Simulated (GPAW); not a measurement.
# Where the electrons go in MgB₂

MgB₂, hexagonal, space group P6/mmm (No. 191), with a = 3.075 Å and c = 3.508 Å. The map shows the electron density less that of free, spherical, neutral atoms set at the same places, in a plane through a B atom and its nearest neighbour. It comes from a PBE density from GPAW (a 550 eV cutoff and 9 × 9 × 7 k-points). The cell and the atoms were relaxed with PBE first. Red marks more electrons than in the free atoms, blue fewer; grey discs hide the 0.65 Å about each nucleus in or near the plane.

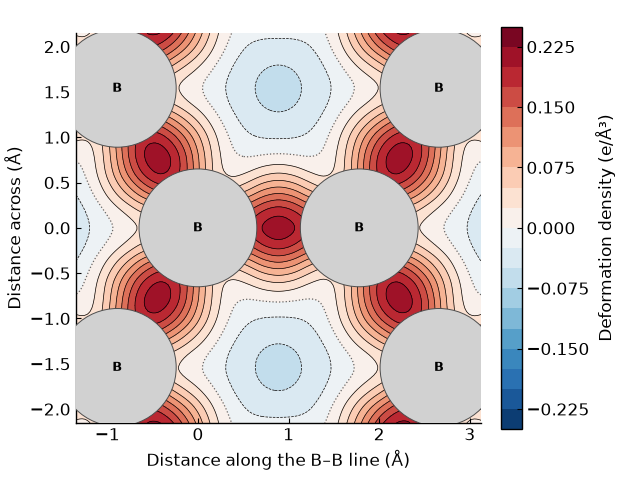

The two atoms are 1.78 Å apart, and the deformation density between them is highest about halfway, at 0.227 e/Å³. Such a ridge between two nuclei is what a covalent bond looks like: electrons are shared there. Counted over the region closer to an atom than to any other, the charges are B −0.21 e and Mg +0.43 e (positive where electrons were lost). Charges counted in this way are much smaller than oxidation numbers. In the whole cell, more than half an ångström from the nuclei, the deformation density runs from −0.082 to 0.227 e/Å³.

Values given without a source come from calculations.

The run (GPAW, SCF and density, PBE, MgB2, 3 atoms, k-mesh 9×9×7, cutoff 550 eV) took 6.8 s on 4 MPI ranks of Arm Neoverse V1, shared host.
